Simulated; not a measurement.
Y₂Zr₁₄O₃₁ (cell with a defect), 94 atoms, a = 10.28 Å, b = 10.28 Å, c = 10.28 Å, α = 90.00°, β = 90.00°, γ = 90.00°.

Level of theory: DFT PBE, scalar-relativistic, plane waves, PAW.

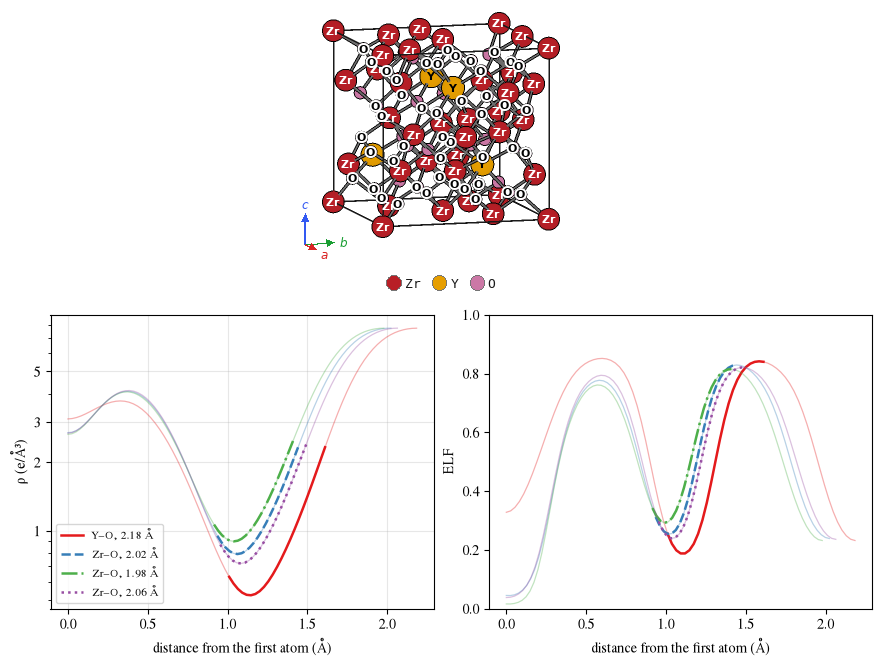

Y₂Zr₁₄O₃₁ (cell with a defect). Valence charge density (pseudo) and ELF along straight lines between neighbouring atoms. Thin, pale parts lie inside the atomic spheres. The structure is drawn too.

In a PAW calculation such maps are meaningful between the atoms, not at the nuclei.

### Compare the contacts.

Y–O (2.18 Å): the density is about 0.54 e/Å³ at the midpoint; the ELF peaks at about 0.85 in the valence shell of O, 0.6 Å from its nucleus, and drops to about 0.20 between the two atoms (a closed-shell, largely ionic contact).
Zr–O (2.02 Å): ρ is about 0.82 e/Å³ halfway; the ELF peaks at about 0.85 in the valence shell of O, 0.6 Å from its nucleus, and drops to about 0.25 between the two atoms; no localised pair shows between them.
Zr–O (1.98 Å): the density is about 0.93 e/Å³ at the midpoint; the ELF peaks at about 0.80 in the valence shell of O, 0.6 Å from its nucleus, and drops to about 0.30 between the two atoms: no localised pair shows between them.
Zr–O (2.06 Å): ρ is about 0.74 e/Å³ halfway; the ELF peaks at about 0.80 in the valence shell of O, 0.6 Å from its nucleus, and drops to about 0.25 between the two atoms: no localised pair shows between them.

The PBE relaxation behind this (94 atoms in its input) took 15 min of wall time on 8 threads of Intel Xeon at 2.5 GHz (Skylake/Cascade Lake), with a peak memory of 1.8 GiB. Command: `dft run input.yaml --threads 8 --pin off --max-ram 20480MiB --backend cpu --events-out ev --progress --plain --runs-dir out`. The host was shared with other jobs. The program was a development build.
